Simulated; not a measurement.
Nudged elastic band of GeBH3F2

GeBH3F2, computed with RKS PBE-D4/def2-SVP.

It belongs to a series of runs on one base structure; here: band between the two ends. Figures and captions count atoms from 1; the log counts them from 0 in places.

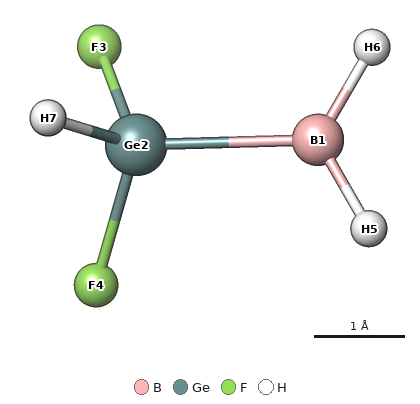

*The input geometry (ball-and-stick view, seen at a tilt; atoms are numbered from 1 in the order of the input). Sticks mark near contacts.*

Bond lengths as drawn: B–Ge 2.07 Å, B–H 1.21 Å, F–Ge 1.76 Å and Ge–H 1.55 Å.

### Input file
```yaml
crystal:
  periodic: [false, false, false]
  atoms:
    - { symbol: B, position_ang: [-0.896909, 0.932361, 0.032132] }
    - { symbol: Ge, position_ang: [0.600855, -0.496088, -0.064789] }
    - { symbol: F, position_ang: [0.963872, -1.089225, 1.550398] }
    - { symbol: F, position_ang: [0.004267, -1.924628, -0.899073] }
    - { symbol: H, position_ang: [-1.676908, 1.047001, -0.888079] }
    - { symbol: H, position_ang: [-0.960549, 1.672826, 0.989187] }
    - { symbol: H, position_ang: [1.965372, -0.142247, -0.719785] }
basis:
  gaussian: { orbitals: def2-SVP }
hamiltonian:
  xc: pbe
  dispersion: d4
neb:
  order_check: false
  images: 7
  f_tol: 0.03
  max_iterations: 60
  final_atoms:
    - { symbol: B, position_ang: [-0.34002697, 1.03189165, -0.21785776] }
    - { symbol: Ge, position_ang: [0.08083336, -0.89752329, 0.27194601] }
    - { symbol: F, position_ang: [1.05015519, -1.49578766, 1.599834] }
    - { symbol: F, position_ang: [0.10848594, -2.30803621, -0.762857] }
    - { symbol: H, position_ang: [-1.22106052, 0.96729072, -1.05584026] }
    - { symbol: H, position_ang: [-0.49460943, 1.60771326, 0.84413115] }
    - { symbol: H, position_ang: [0.81622243, 1.09445153, -0.67936515] }
  initial_path:
    images:
      - { positions_ang: [[-0.896909, 0.932361, 0.032132], [0.600855, -0.496088, -0.064789], [0.963872, -1.089225, 1.550398], [0.004267, -1.924628, -0.899073], [-1.676908, 1.047001, -0.888079], [-0.960549, 1.672826, 0.989187], [1.965372, -0.142247, -0.719785]] }
      - { positions_ang: [[-0.81096617, 0.91181935, 0.00544462], [0.64083639, -0.54598599, -0.0638711], [0.94709625, -1.13822654, 1.56033711], [-0.00577042, -1.96652385, -0.86851678], [-1.57902355, 1.02829288, -0.90833042], [-0.86847715, 1.64915806, 0.94941071], [1.67630466, 0.0614661, -0.67448314]] }
      - { positions_ang: [[-0.72502335, 0.8912777, -0.02124276], [0.68081778, -0.59588398, -0.06295321], [0.9303205, -1.18722809, 1.57027622], [-0.01580785, -2.00841971, -0.83796056], [-1.48113911, 1.00958476, -0.92858183], [-0.7764053, 1.62549011, 0.90963442], [1.38723732, 0.2651792, -0.62918127]] }
      - { positions_ang: [[-0.63908052, 0.87073605, -0.04793014], [0.72079917, -0.64578197, -0.06203531], [0.91354475, -1.23622963, 1.58021533], [-0.02584527, -2.05031556, -0.80740434], [-1.38325466, 0.99087664, -0.94883325], [-0.68433345, 1.60182217, 0.86985813], [1.09816998, 0.4688923, -0.58387941]] }
      - { positions_ang: [[-0.55313769, 0.8501944, -0.07461752], [0.76078056, -0.69567996, -0.06111741], [0.89676901, -1.28523117, 1.59015444], [-0.0358827, -2.09221141, -0.77684812], [-1.28537021, 0.97216853, -0.96908467], [-0.59226161, 1.57815422, 0.83008183], [0.80910265, 0.6726054, -0.53857755]] }
      - { positions_ang: [[-0.49986001, 0.89561871, -0.11042758], [0.59079376, -0.7461408, 0.02214844], [0.93511555, -1.33787029, 1.59257433], [0.00020946, -2.14616761, -0.77335034], [-1.26929279, 0.97094907, -0.99077357], [-0.56784856, 1.58554398, 0.83359416], [0.81088259, 0.77806693, -0.57377445]] }
      - { positions_ang: [[-0.44658233, 0.94104302, -0.14623764], [0.42080696, -0.79660163, 0.1054143], [0.9734621, -1.39050941, 1.59499422], [0.03630162, -2.20012381, -0.76985256], [-1.25321537, 0.96972962, -1.01246246], [-0.54343552, 1.59293374, 0.83710649], [0.81266254, 0.88352846, -0.60897135]] }
      - { positions_ang: [[-0.39330465, 0.98646734, -0.1820477], [0.25082016, -0.84706246, 0.18868015], [1.01180864, -1.44314854, 1.59741411], [0.07239378, -2.25408001, -0.76635478], [-1.23713794, 0.96851017, -1.03415136], [-0.51902247, 1.6003235, 0.84061882], [0.81444248, 0.98899, -0.64416825]] }
      - { positions_ang: [[-0.34002697, 1.03189165, -0.21785776], [0.08083336, -0.89752329, 0.27194601], [1.05015519, -1.49578766, 1.599834], [0.10848594, -2.30803621, -0.762857], [-1.22106052, 0.96729072, -1.05584026], [-0.49460943, 1.60771326, 0.84413115], [0.81622243, 1.09445153, -0.67936515]] }
```

Launched with:
```bash
dft run input.yaml --threads 2 --pin off --max-ram 3072MiB --backend cpu --events-out ev --progress --plain --runs-dir out
```

### Log
```
Engine: dft, aarch64-unknown-linux-gnu
Functional definition: PBE
  parameter kappa = 0.804
  parameter beta = 0.06672455060314922
  exchange = pbe_x(kappa = kappa, mu = beta*pi^2/3)
  correlation = pbe_c(beta = beta)
975 factors; their error is unknown
mean field evaluation 1: about -62646.6560 eV, gradient 5.1e1 eV
mean field evaluation 2: about -62629.2049 eV, gradient 1.2e2 eV
mean field evaluation 4: about -62650.8342 eV, gradient 4.5e0 eV
mean field evaluation 8: about -62650.8709 eV, gradient 7.8e-2 eV
mean field evaluation 16: about -62650.8118 eV, gradient 3.1e-5 eV
mean field -62650.81175364 eV, -2302.3748657009 hartree, gradient 3.1e-5 eV, S^2 0.000000; 0 other end points of the search recorded, 0 dependent functions left out
the calculation of the forces begins
reference -62650.81178616 eV, -2302.3748668959 hartree; 29, 29 occupied and 60, 60 virtual orbitals, 975 factors
975 factors; their error is unknown
mean field evaluation 32: about -62651.4886 eV, gradient 4.7e-5 eV
mean field -62651.48857808 eV, -2302.3997385401 hartree, gradient 4.7e-5 eV, S^2 0.000000; 0 other end points of the search recorded, 0 dependent functions left out
[... from here on the field's lines of each further geometry are left out, up to the last ...]
NEB iter   1: max|band force component| = 7.425e0 eV/Å  barrier→ = 3.3561 eV  barrier← = 4.0367 eV  Δτ_max = 0.2000 Å  (288 SCF iters)
NEB iter   2: max|band force component| = 4.382e0 eV/Å  barrier→ = 1.6992 eV  barrier← = 2.3798 eV  Δτ_max = 0.1923 Å  (231 SCF iters)
NEB iter   3: max|band force component| = 2.482e0 eV/Å  barrier→ = 0.8127 eV  barrier← = 1.4933 eV  Δτ_max = 0.1705 Å  (215 SCF iters)
NEB iter   4: max|band force component| = 1.152e0 eV/Å  barrier→ = 0.4819 eV  barrier← = 1.1625 eV  Δτ_max = 0.0500 Å  (193 SCF iters)
NEB iter   5: max|band force component| = 5.301e-1 eV/Å  barrier→ = 0.3797 eV  barrier← = 1.0603 eV  Δτ_max = 0.0510 Å  (196 SCF iters)
NEB iter   6: max|band force component| = 1.574e-1 eV/Å  barrier→ = 0.3474 eV  barrier← = 1.0280 eV  CI = image 4  Δτ_max = 0.0220 Å  (196 SCF iters)
NEB iter   7: max|band force component| = 1.126e-1 eV/Å  barrier→ = 0.3465 eV  barrier← = 1.0271 eV  CI = image 4  Δτ_max = 0.0090 Å  (190 SCF iters)
NEB iter   8: max|band force component| = 3.326e-2 eV/Å  barrier→ = 0.3461 eV  barrier← = 1.0268 eV  CI = image 4  Δτ_max = 0.0043 Å  (173 SCF iters)
the calculation of the forces begins
reference -62651.47283817 eV, -2302.3991601092 hartree; 29, 29 occupied and 60, 60 virtual orbitals, 975 factors
975 factors; their error is unknown
mean field evaluation 672: about -62650.4639 eV, gradient 9.5e-4 eV
mean field -62650.46386259 eV, -2302.3620809406 hartree, gradient 1.6e-5 eV, S^2 0.000000; 1 other end points of the search recorded, 0 dependent functions left out
the calculation of the forces begins
reference -62650.46389420 eV, -2302.3620821023 hartree; 29, 29 occupied and 60, 60 virtual orbitals, 975 factors
NEB iter   9: max|band force component| = 1.314e-2 eV/Å  barrier→ = 0.3461 eV  barrier← = 1.0267 eV  CI = image 4  Δτ_max = 0.0000 Å  (333 SCF iters)
```

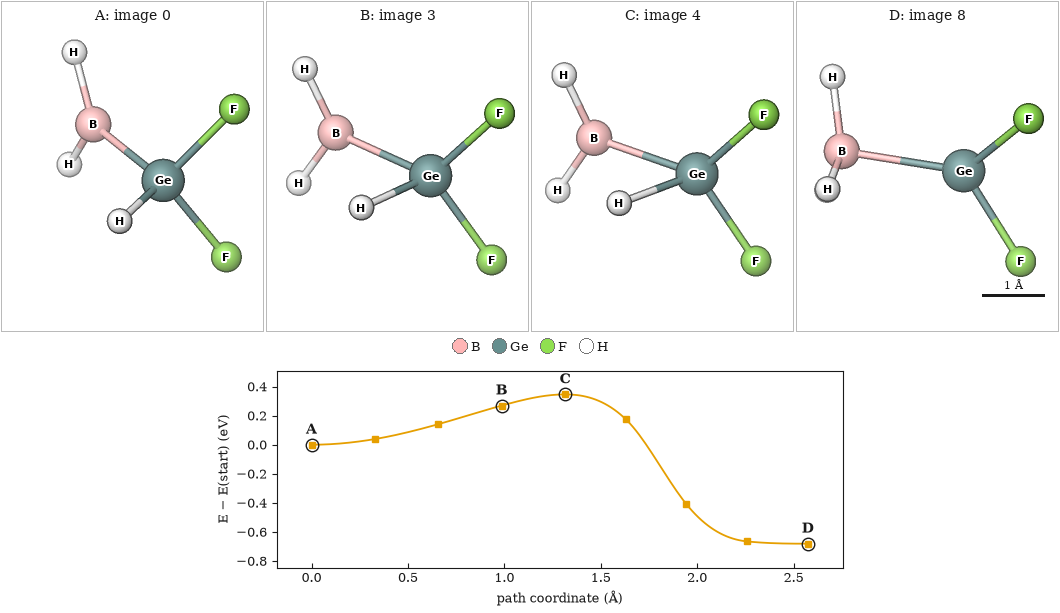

*Images of the last band (counted from 0; ball-and-stick, seen at a tilt) above the energy along the path; the line is a cubic interpolation that uses the forces.*

The highest image is number 4, 0.346 eV above the start and 1.027 eV above the end (the climbing image); the end lies 0.681 eV below the start. The path is 2.57 Å long. The band converged in 9 iterations.

```
Total energy: -62650.57262529 eV, -2302.3660778959 hartree
Atom 0 at    -0.826425     0.903208     0.014905 Å, force    -0.004902     0.003814    -0.000009 eV/Å
Atom 1 at     0.259440    -0.730571     0.147733 Å, force     0.003457     0.002828    -0.002708 eV/Å
Atom 2 at     1.149302    -1.306735     1.534951 Å, force    -0.000347    -0.002620    -0.001481 eV/Å
Atom 3 at     0.203266    -2.130745    -0.893689 Å, force     0.001667    -0.001850     0.002823 eV/Å
Atom 4 at    -1.346827     1.093813    -1.060966 Å, force     0.002548     0.001115     0.003206 eV/Å
Atom 5 at    -0.602646     1.746115     0.853955 Å, force     0.000532    -0.002005    -0.003511 eV/Å
Atom 6 at     1.163889     0.424915    -0.596898 Å, force    -0.002955    -0.001283     0.001679 eV/Å
Dipole moment:    -0.237367     0.356251    -0.028272 e Å
this run last wrote the band of iteration 9 to [file]
```

### The last band as extended XYZ (Å, eV, eV/Å)
```
7
Properties=species:S:1:pos:R:3:forces:R:3 image=0 energy=-62650.91872
B    -0.8969    0.9324    0.0321    0.0129  -0.0053  -0.0030
Ge    0.6009   -0.4961   -0.0648   -0.0166   0.0005   0.0065
F     0.9639   -1.0892    1.5504    0.0025   0.0024   0.0035
F     0.0043   -1.9246   -0.8991   -0.0012  -0.0010  -0.0050
H    -1.6769    1.0470   -0.8881   -0.0037  -0.0007  -0.0021
H    -0.9605    1.6728    0.9892   -0.0014   0.0013   0.0038
H     1.9654   -0.1422   -0.7198    0.0075   0.0027  -0.0036
7
Properties=species:S:1:pos:R:3:forces:R:3 image=1 energy=-62650.87979
B    -0.9047    0.9203    0.0393    0.0018   0.0108  -0.0046
Ge    0.5236   -0.5590   -0.0134    0.0581   0.0398  -0.0363
F     1.0147   -1.1827    1.5526   -0.0355   0.0433   0.0020
F     0.0648   -2.0112   -0.8872   -0.0368   0.0416  -0.0025
H    -1.6109    1.0901   -0.9308   -0.0612  -0.0148   0.0329
H    -0.8839    1.7268    0.9436   -0.0633  -0.0173   0.0267
H     1.7964    0.0158   -0.7041    0.1370  -0.1033  -0.0182
7
Properties=species:S:1:pos:R:3:forces:R:3 image=2 energy=-62650.77741
B    -0.9047    0.9073    0.0437   -0.0215   0.0118   0.0036
Ge    0.4401   -0.6166    0.0388    0.1011   0.0623  -0.0606
F     1.0628   -1.2457    1.5517   -0.0527   0.0442   0.0074
F     0.1152   -2.0720   -0.8826   -0.0534   0.0429   0.0045
H    -1.5216    1.1127   -0.9789   -0.1064   0.0009   0.0508
H    -0.7910    1.7532    0.9038   -0.1117  -0.0048   0.0359
H     1.5993    0.1611   -0.6765    0.2445  -0.1573  -0.0416
7
Properties=species:S:1:pos:R:3:forces:R:3 image=3 energy=-62650.64932
B    -0.8859    0.9002    0.0389   -0.0707  -0.0039   0.0282
Ge    0.3522   -0.6713    0.0915    0.1025   0.0692  -0.0638
F     1.1069   -1.2850    1.5458   -0.0459   0.0238   0.0099
F     0.1601   -2.1101   -0.8854   -0.0455   0.0234   0.0101
H    -1.4275    1.1126   -1.0238   -0.0907   0.0204   0.0437
H    -0.6910    1.7581    0.8719   -0.0994   0.0116   0.0199
H     1.3852    0.2956   -0.6390    0.2496  -0.1444  -0.0480
7
Properties=species:S:1:pos:R:3:forces:R:3 image=4 energy=-62650.57259
B    -0.8264    0.9032    0.0149   -0.0049   0.0038   0.0000
Ge    0.2594   -0.7306    0.1477    0.0035   0.0028  -0.0027
F     1.1493   -1.3067    1.5350   -0.0003  -0.0026  -0.0015
F     0.2033   -2.1307   -0.8937    0.0017  -0.0019   0.0028
H    -1.3468    1.0938   -1.0610    0.0025   0.0011   0.0032
H    -0.6026    1.7461    0.8540    0.0005  -0.0020  -0.0035
H     1.1639    0.4249   -0.5969   -0.0030  -0.0013   0.0017
7
Properties=species:S:1:pos:R:3:forces:R:3 image=5 energy=-62650.74375
B    -0.6782    0.9286   -0.0513    0.5741   0.0815  -0.2520
Ge    0.1556   -0.8019    0.2123   -0.3893  -0.2839   0.2474
F     1.1638   -1.3217    1.5351    0.1177  -0.0449  -0.0324
F     0.2168   -2.1462   -0.8948    0.1192  -0.0442  -0.0290
H    -1.2948    1.0761   -1.0817    0.1595  -0.1061  -0.0530
H    -0.5460    1.7319    0.8437    0.1770  -0.0922  -0.0099
H     0.9828    0.5331   -0.5634   -0.7583   0.4898   0.1289
7
Properties=species:S:1:pos:R:3:forces:R:3 image=6 energy=-62651.32824
B    -0.5063    0.9609   -0.1290    0.9901   0.1651  -0.4427
Ge    0.0527   -0.8736    0.2767   -0.5599  -0.4328   0.3646
F     1.1661   -1.3410    1.5365    0.1271  -0.0851  -0.0460
F     0.2211   -2.1633   -0.8868    0.1429  -0.0715  -0.0054
H    -1.2512    1.0577   -1.0850    0.1748  -0.1683   0.0343
H    -0.5063    1.7095    0.8290    0.1480  -0.1931  -0.0366
H     0.8239    0.6498   -0.5414   -1.0230   0.7856   0.1318
7
Properties=species:S:1:pos:R:3:forces:R:3 image=7 energy=-62651.58382
B    -0.3956    1.0133   -0.1899    0.0498   0.0192  -0.0258
Ge    0.0107   -0.9095    0.3050   -0.0157  -0.0143   0.0109
F     1.1217   -1.4219    1.5560   -0.0108  -0.0349   0.0058
F     0.1914   -2.2309   -0.8276   -0.0042  -0.0296   0.0220
H    -1.2290    1.0134   -1.0726    0.0020  -0.0233   0.0099
H    -0.4875    1.6614    0.8325    0.0005  -0.0252   0.0057
H     0.7883    0.8741   -0.6034   -0.0215   0.1081  -0.0285
7
Properties=species:S:1:pos:R:3:forces:R:3 image=8 energy=-62651.59932
B    -0.3400    1.0319   -0.2179    0.0043   0.0182  -0.0040
Ge    0.0808   -0.8975    0.2719    0.0024   0.0008  -0.0012
F     1.0502   -1.4958    1.5998   -0.0002   0.0007   0.0035
F     0.1085   -2.3080   -0.7629   -0.0010   0.0004  -0.0029
H    -1.2211    0.9673   -1.0558    0.0079  -0.0021   0.0137
H    -0.4946    1.6077    0.8441   -0.0004  -0.0114  -0.0150
H     0.8162    1.0945   -0.6794   -0.0130  -0.0066   0.0060
```

### Summary

```tsv
quantity	value
outcome	converged
highest image above the start	0.346 eV
highest image above the end	1.027 eV
hardware	2 threads of Arm Neoverse V1, 24 GiB of memory available, shared host
wall time	85 s (CPU time 2.7 min)
peak memory	0.13 GiB
```

### Remarks

Whether the highest image is a saddle point, and of what order, was not checked.
